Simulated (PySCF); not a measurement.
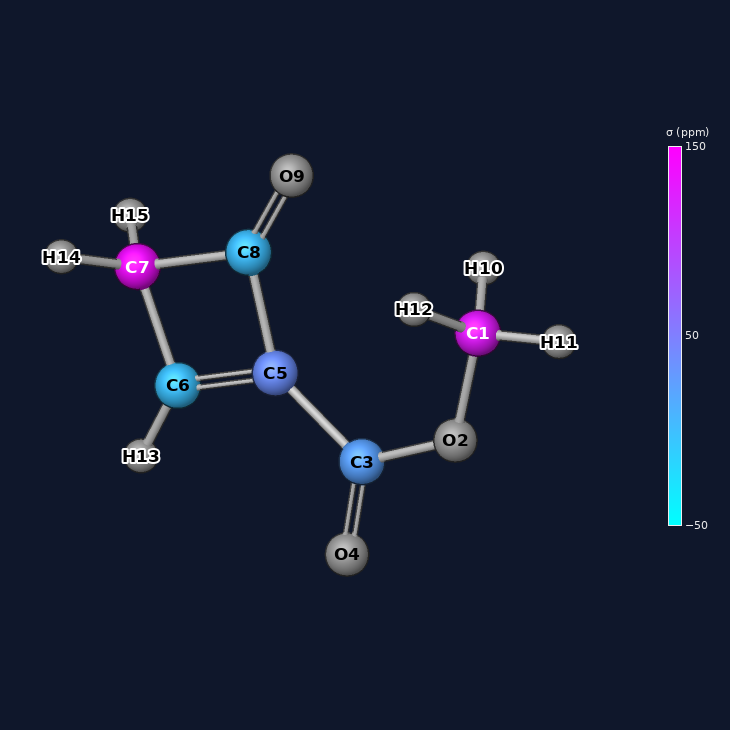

Atoms are coloured by their isotropic NMR shieldings (C only, the others grey). Geometry: an end point of a reaction path computed with GFN2-xTB. Method: GIAO PBE0/pcSseg-1 NMR shielding, non-relativistic, gas phase (PySCF 2.14.0).

List the isotropic NMR shieldings of the C atoms.

```tsv
atom	σ (ppm)
C1	128.3
C3	21.9
C5	36.6
C6	−1.8
C7	139.7
C8	−0.7
```

The PBE0/pcSseg-1 NMR shielding run behind this (15 atoms in its input) needed 21 s of wall time on one thread of Intel Xeon Platinum 8375C, with a peak memory of 0.86 GiB. The host was shared with other jobs, which can slow a run.
